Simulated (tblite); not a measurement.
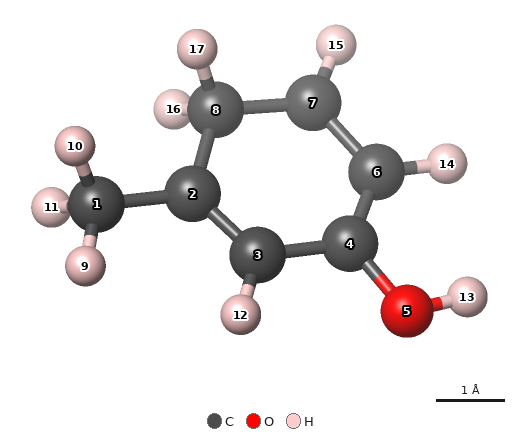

Starting structure of C$_{7}$H$_{9}$O (multiplicity 2). The picture is a ball-and-stick view, seen at a tilt.

The calculation used GFN2-xTB geometry optimisation, gas phase in tblite 0.8.0.

```xyz
17

C    -2.0544   -1.2183   -0.2681
C    -0.7871   -0.4499   -0.1102
C     0.4299   -1.0189   -0.3257
C     1.6418   -0.2584   -0.1714
O     2.7831   -0.9775   -0.4259
C     1.6333    1.0174    0.2224
C     0.3980    1.7073    0.4896
C    -0.9089    0.9929    0.3460
H    -1.8842   -2.2513   -0.5864
H    -2.6159   -1.2485    0.6839
H    -2.6983   -0.7359   -1.0218
H     0.5099   -2.0529   -0.6442
H     3.5386   -0.3856   -0.2829
H     2.5603    1.5805    0.3473
H     0.4132    2.7498    0.8075
H    -1.5266    1.5350   -0.3764
H    -1.4396    1.0263    1.3064
```

What does the optimiser find from here?

Answer. The largest move after the best rigid fit is that of H15, 0.055 Å. By element the largest moves are H 0.055 Å, C 0.049 Å, O 0.032 Å. Near-neighbour distances that change, for instance: C6–C7 1.440 → 1.355 Å, C4–C6 1.335 → 1.405 Å, C3–C4 1.439 → 1.408 Å, C2–C8 1.518 → 1.499 Å. Bond angles that change, for instance: C3–C4–O5 113.8° → 118.1°, C8–C7–H15 119.8° → 117.0°, C7–C6–H14 117.4° → 120.1°. After 25 geometry steps the energy has fallen by 0.257 eV. Cost: 0.12 s on 1 thread of Arm Neoverse V2 (shared host).

History of the run:

```json
{"step": "0", "E − E(0), eV": "0.0000"}
{"step": "1", "E − E(0), eV": "-0.2019"}
{"step": "2", "E − E(0), eV": "-0.2348"}
{"step": "3", "E − E(0), eV": "-0.2424"}
{"step": "4", "E − E(0), eV": "-0.2485"}
{"step": "5", "E − E(0), eV": "-0.2517"}
{"step": "6", "E − E(0), eV": "-0.2529"}
{"step": "7", "E − E(0), eV": "-0.2546"}
{"step": "8", "E − E(0), eV": "-0.2554"}
{"step": "9", "E − E(0), eV": "-0.2557"}
{"step": "10", "E − E(0), eV": "-0.2559"}
{"step": "11", "E − E(0), eV": "-0.2560"}
{"step": "12", "E − E(0), eV": "-0.2562"}
{"step": "13", "E − E(0), eV": "-0.2564"}
{"step": "14", "E − E(0), eV": "-0.2565"}
{"step": "15", "E − E(0), eV": "-0.2566"}
{"step": "16", "E − E(0), eV": "-0.2567"}
{"step": "17", "E − E(0), eV": "-0.2567"}
{"step": "18", "E − E(0), eV": "-0.2568"}
{"step": "19", "E − E(0), eV": "-0.2568"}
{"step": "20", "E − E(0), eV": "-0.2568"}
{"step": "21", "E − E(0), eV": "-0.2568"}
{"step": "22", "E − E(0), eV": "-0.2569"}
{"step": "23", "E − E(0), eV": "-0.2569"}
{"step": "24", "E − E(0), eV": "-0.2569"}
{"step": "25", "E − E(0), eV": "-0.2569"}
```

Final geometry:

```xyz
17

C    -2.0576   -1.2008   -0.2624
C    -0.7769   -0.4516   -0.0987
C     0.4312   -1.0210   -0.3304
C     1.6338   -0.3053   -0.1731
O     2.8080   -0.9569   -0.4255
C     1.5975    1.0395    0.2328
C     0.4207    1.6649    0.4789
C    -0.8955    0.9773    0.3393
H    -1.8743   -2.2236   -0.5795
H    -2.6125   -1.2209    0.6771
H    -2.6942   -0.7143   -1.0035
H     0.5046   -2.0511   -0.6458
H     3.5455   -0.3534   -0.2778
H     2.5321    1.5760    0.3472
H     0.4023    2.6986    0.7892
H    -1.5294    1.5300   -0.3740
H    -1.4423    1.0248    1.2960
```

After the run, drawn alike:

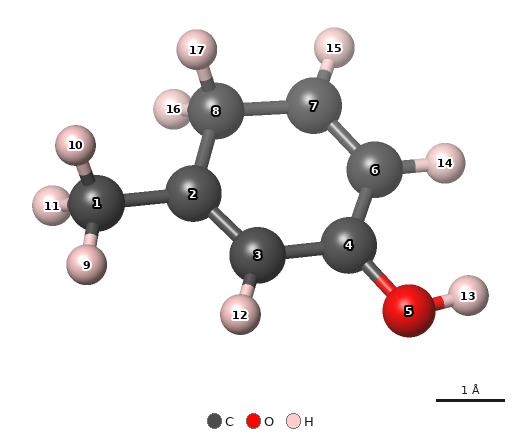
